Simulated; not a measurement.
# States layer by layer in Rh(533)

The density of states of Rh(533), projected onto the atoms of each layer (PBE, 22 × 8 k-points in the plane). Symbols along the top name the layers, the dashed line is the Fermi level. The brightest or darkest 1 % of values share one colour.

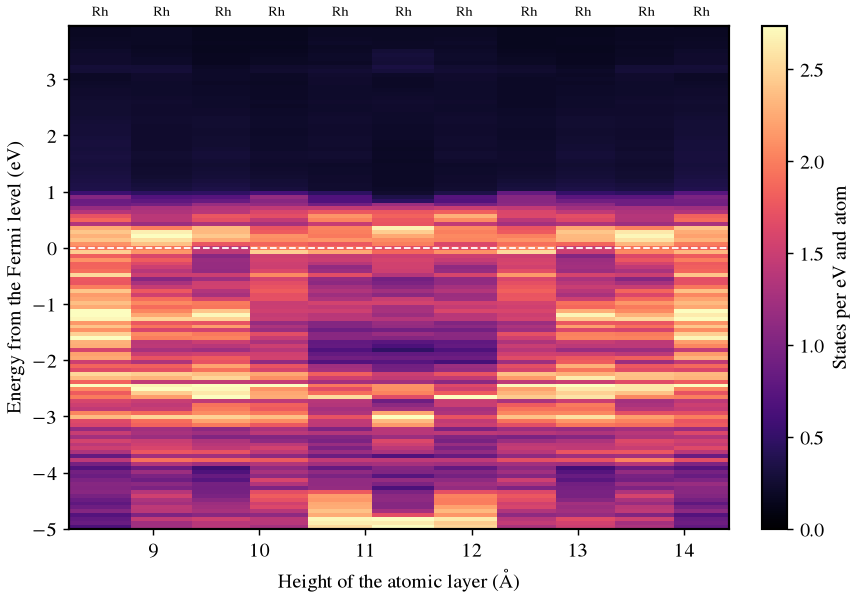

Within 1 eV of the Fermi level the lowest layer holds 1.84 states per eV and atom, the topmost 1.81 and the middle one 1.49. Near the lower face the layers keep the bulk's spacing, near the upper one they are relaxed.

Unless a measurement is named, the values are calculated.

Cost of the run (SCF and DOS, PBE, Rh, 11 atoms, k-mesh 22×8×1, cutoff 420 eV): 6.3 min of wall time on 4 threads of Arm Neoverse V2, shared host.
